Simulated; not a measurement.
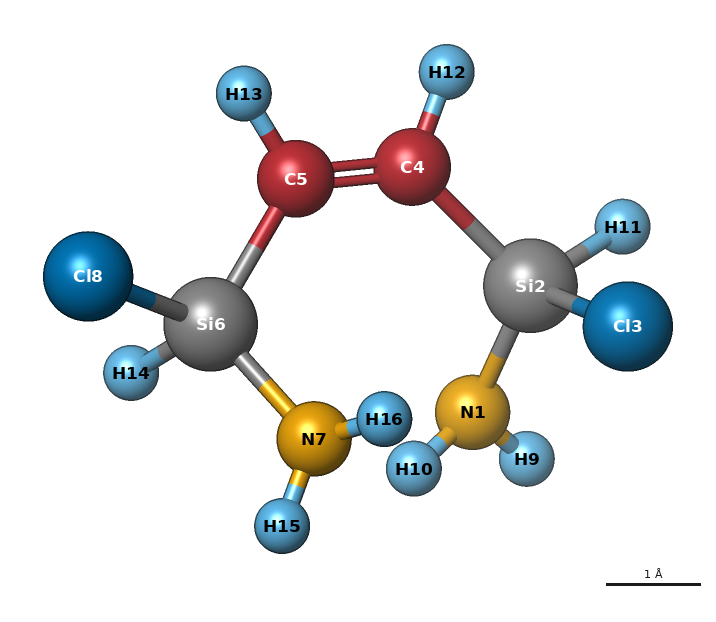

The view is orthographic, and the bar gives the scale. The geometry was computed by an optimisation with PBE0-D4/def2-TZVP.

Reconstruct the coordinates (Å) as seen: x to the right, y up, z towards the viewer, origin at the mean of the atomic positions.

```xyz
16
C2H8Cl2N2Si2
N    1.05  -1.04  -1.54
Si   1.67   0.32  -0.74
Cl   2.71  -0.12   1.01
C    0.40   1.59  -0.25
C   -0.85   1.47   0.21
Si  -1.77  -0.09   0.61
N   -0.66  -1.32   1.03
Cl  -3.08   0.42   2.13
H    1.63  -1.54  -2.19
H    0.42  -1.64  -1.03
H    2.66   0.95  -1.64
H    0.77   2.61  -0.38
H   -1.41   2.38   0.41
H   -2.62  -0.62  -0.48
H   -1.00  -2.26   1.19
H    0.10  -1.11   1.67
```

The PBE0-D4/def2-TZVP relaxation behind this (16 atoms in its input) took 2.6 min of wall time on one NVIDIA H100 GPU, with 3 threads (processor not recorded). The GPU was shared, and the program was a development build.
